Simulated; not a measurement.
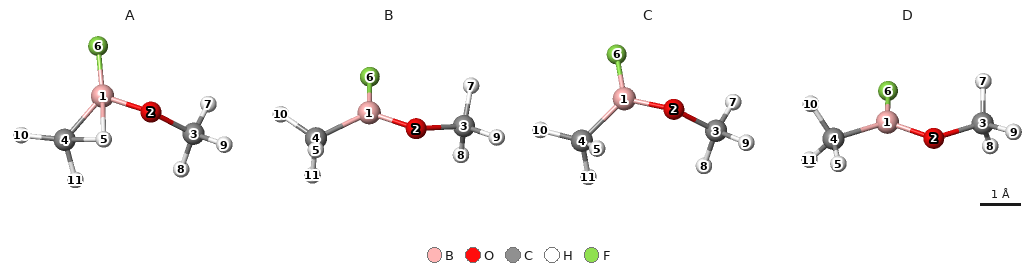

4 geometries from one relaxation of C$_{2}$H$_{6}$BFO (started from a transition state, displaced along its imaginary mode), in shuffled order. Style: ball-and-stick. Shown at a tilt.

The calculation used RKS PBE0-D4/def2-TZVP. (force threshold 0.005 eV/Å; at most 200 steps)

> Order the frames from highest to lowest energy.

A, C, B, D. They are steps 0, 4, 9, 26, at +2.867 eV, +0.694 eV, +0.161 eV relative to the last. After 22 accepted moves (26 points after the start) the energy has fallen by 2.867 eV. The largest force component goes from 2.6 to 0.0041 eV/Å. The line search rejected the trial steps at points 16, 18, 19, 22 of the run, counted from 0. The forces were under the threshold at step 20 (counted from 0), but the run went on from there. The atom that moves furthest after the best rigid fit is F6 (1.40 Å). Largest moves by element: F 1.40 Å, H 1.29 Å, O 0.71 Å, B 0.69 Å, C 0.41 Å. Near-neighbour distances that change, for instance: O2–H5 1.452 → 2.687 Å, B1–H5 1.548 → 2.218 Å, C4–H5 1.288 → 1.090 Å, B1–O2 1.444 → 1.348 Å. Bond angles that change, for instance: B1–C4–H5 67.3° → 112.4°, H5–C4–H10 140.0° → 108.7°, H5–C4–H11 88.4° → 108.7°. Among other motions, groups turn about B1–O2 by about 85°.

Run time: the PBE0-D4/def2-TZVP run behind this (11 atoms in its input) needed 66 s (wall time) on 4 threads of Arm Neoverse V2. Launch command: `dft run in.yaml --threads 4 --pin off --events-out ev --progress --plain --max-ram 9574MiB`. The host was shared, and the program was a development build.
